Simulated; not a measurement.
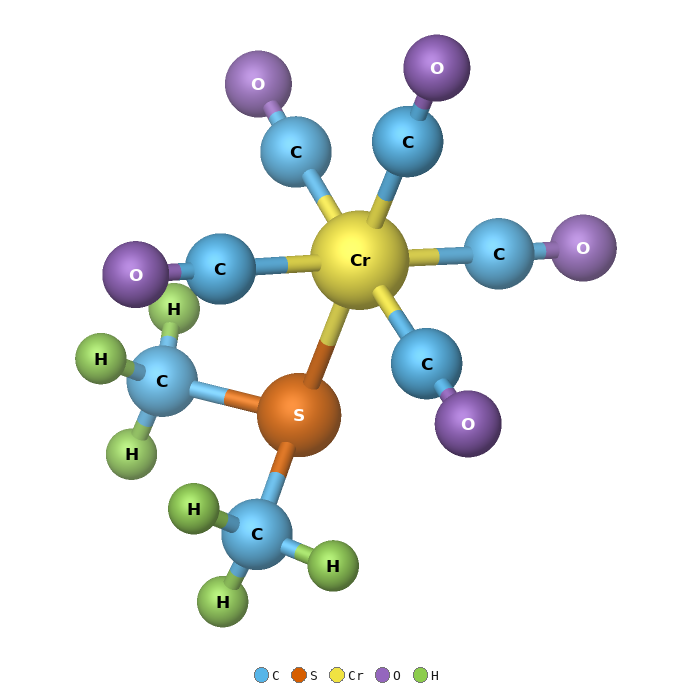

The picture shows the input geometry.

Input file:

```yaml
crystal:
  periodic: [false, false, false]
  atoms:
    - {symbol: C, position_ang: [-1.831164, -0.040921, 1.552982]}
    - {symbol: S, position_ang: [-1.227017, -0.633683, -0.031766]}
    - {symbol: C, position_ang: [-0.658128, -2.257737, 0.484424]}
    - {symbol: Cr, position_ang: [0.667952, 0.694497, -0.707681]}
    - {symbol: C, position_ang: [-0.118799, 2.249104, 0.009905]}
    - {symbol: O, position_ang: [-0.566672, 3.210148, 0.433298]}
    - {symbol: C, position_ang: [1.503962, -0.815313, -1.463973]}
    - {symbol: O, position_ang: [2.038195, -1.708889, -1.932576]}
    - {symbol: C, position_ang: [1.499870, 0.341571, 0.941648]}
    - {symbol: O, position_ang: [2.002282, 0.124916, 1.944644]}
    - {symbol: C, position_ang: [2.107399, 1.715423, -1.245814]}
    - {symbol: O, position_ang: [3.004020, 2.347073, -1.572849]}
    - {symbol: C, position_ang: [-0.198600, 1.028899, -2.357389]}
    - {symbol: O, position_ang: [-0.697013, 1.246156, -3.358573]}
    - {symbol: H, position_ang: [-2.228322, 0.961336, 1.398135]}
    - {symbol: H, position_ang: [-2.632085, -0.694590, 1.900294]}
    - {symbol: H, position_ang: [-1.026700, -0.003417, 2.288250]}
    - {symbol: H, position_ang: [-0.259637, -2.760356, -0.395815]}
    - {symbol: H, position_ang: [-1.502650, -2.828643, 0.872034]}
    - {symbol: H, position_ang: [0.123087, -2.175588, 1.240821]}
basis:
  gaussian: {orbitals: "6-31G*"}
hamiltonian: {xc: {name: BLYP}, dispersion: d3bj}
md: {timestep: 2 fs, n_steps: 50, ensemble: nvt_nose_hoover, temperature: 1500, initial_velocities: maxwell_boltzmann, seed: 26}
```

Command:

```sh
dft run in.yaml --threads 11 --pin off --events-out ev --progress --plain --max-ram 110592MiB --backend cuda --devices 0, --max-vram 75GiB
```

Output (its end):

```
mean field -56845.24064178 eV, -2089.0240624974 hartree, gradient 1.6e-5 eV, S^2 0.000000; 1 other end points of the search recorded, 0 dependent functions left out
the calculation of the forces begins
reference -56845.24115550 eV, -2089.0240813763 hartree; 64, 64 occupied and 183, 183 virtual orbitals, 2655 factors
md step    50: t =   100.00 fs  T =  1441.6 K  F+E_penalty+E_count = -56846.94881615 eV  E_kin = 3.354189 eV  conserved = -56844.39613089 eV  (27 SCF iters, 57 dispersion substeps)
Total energy: -56846.94932988 eV, -2089.0868556268 hartree
Atom 0 at    -1.671668    -0.989952     1.892827 Å, force    -0.374611     2.255799     1.009119 eV/Å
Atom 1 at    -1.249421    -0.764760     0.129008 Å, force     1.267688    -0.117553     0.040858 eV/Å
Atom 2 at    -0.886054    -2.575788    -0.183544 Å, force     0.099884     1.762518    -2.112473 eV/Å
Atom 3 at     0.792572     0.876378    -0.527750 Å, force    -1.698173    -1.265914    -1.210017 eV/Å
Atom 4 at     0.114876     2.612666    -0.168693 Å, force    -0.369855     0.292947     0.051870 eV/Å
Atom 5 at    -0.297565     3.713637    -0.090956 Å, force     0.297924    -0.623383     0.051508 eV/Å
Atom 6 at     1.439618    -0.798644    -1.432310 Å, force    -0.767111     3.438218     2.826553 eV/Å
Atom 7 at     1.816911    -1.571859    -2.173106 Å, force     1.069487    -2.602577    -2.164663 eV/Å
Atom 8 at     1.401669     0.635497     1.254824 Å, force    -0.189857     0.142079    -2.771578 eV/Å
Atom 9 at     1.607242     0.280585     2.323014 Å, force     0.516391    -0.543117     2.788351 eV/Å
Atom 10 at     2.191963     1.761858    -1.306614 Å, force    -0.455858     0.195234     0.045617 eV/Å
Atom 11 at     2.912997     2.424423    -1.943995 Å, force     0.777817     0.200010    -0.212261 eV/Å
Atom 12 at    -0.220070     0.908873    -2.232686 Å, force     0.838673    -0.084601     0.262655 eV/Å
Atom 13 at    -0.630946     0.803268    -3.322374 Å, force    -0.221169     0.203660     0.358512 eV/Å
Atom 14 at    -2.641716    -1.487292     1.831656 Å, force    -0.199001    -0.263764     0.497164 eV/Å
Atom 15 at    -0.940623    -1.571220     2.543906 Å, force    -0.542273     0.879347    -0.788204 eV/Å
Atom 16 at    -1.878830     0.134471     2.253176 Å, force     0.576737    -2.370024    -0.220270 eV/Å
Atom 17 at    -1.872792    -2.908407    -0.276795 Å, force    -1.769146    -1.515189     0.798671 eV/Å
Atom 18 at    -0.182987    -3.119101     0.408173 Å, force     0.451995    -0.196334     1.039180 eV/Å
Atom 19 at    -0.601901    -2.656066    -1.234420 Å, force     0.690458     0.212644    -0.290590 eV/Å
Dipole moment:    -0.700722    -1.044639     0.543682 e Å
```

The calculation finished and met its thresholds.

Cost: the calculation behind this (20 atoms in its input) took 36 s (wall time) on one NVIDIA H100 GPU, with 11 threads of AMD EPYC 7R13. The host was shared with other jobs. The program was a development build.
